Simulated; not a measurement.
# Au on the Si site in Si: how the atoms around it move

Au on the Si site in Si, a crystal with space group Fd3̄m: charge state −1, in a supercell of 216 atoms whose total spin moment was set to 2 μB. The atoms were relaxed with r²SCAN.

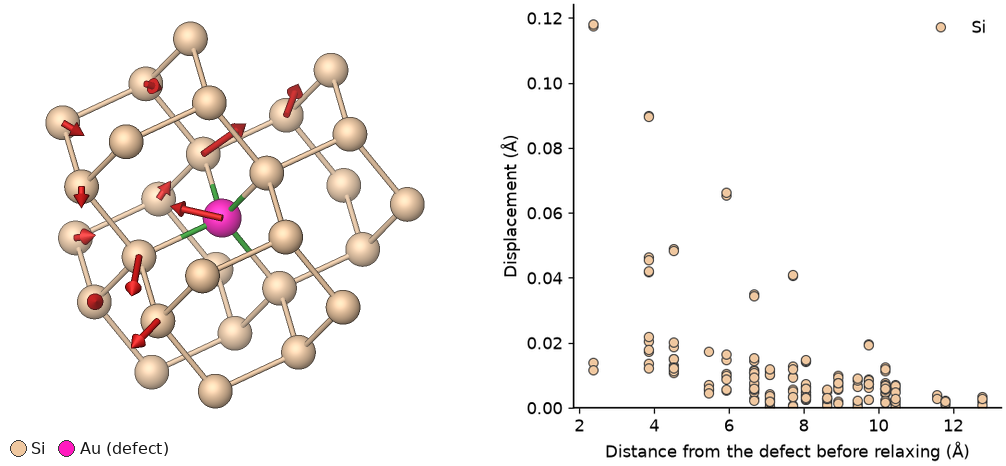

Left: the surroundings of the defect before relaxing, with arrows 13 times as long as the displacements. Right: how far each other atom moves.

The nearest neighbours of the Au atom are four Si. Their distance from it grows from 2.36 to 2.39 Å on average. Most of their motion is sideways. Au itself leaves the site's centre by 0.11 Å. The largest displacement of another atom is 0.12 Å; beyond 8.2 Å, half the shortest distance between a defect and its periodic image, no atom moves by more than 0.02 Å.

The run (relaxation of atoms, r2SCAN, spin-polarised, Si215Au, 216 atoms, charge -1, k-mesh 1×1×1, cutoff 500 eV) took 48 s on 1 × NVIDIA GB200 with 12 threads of Arm Neoverse V2, shared host.
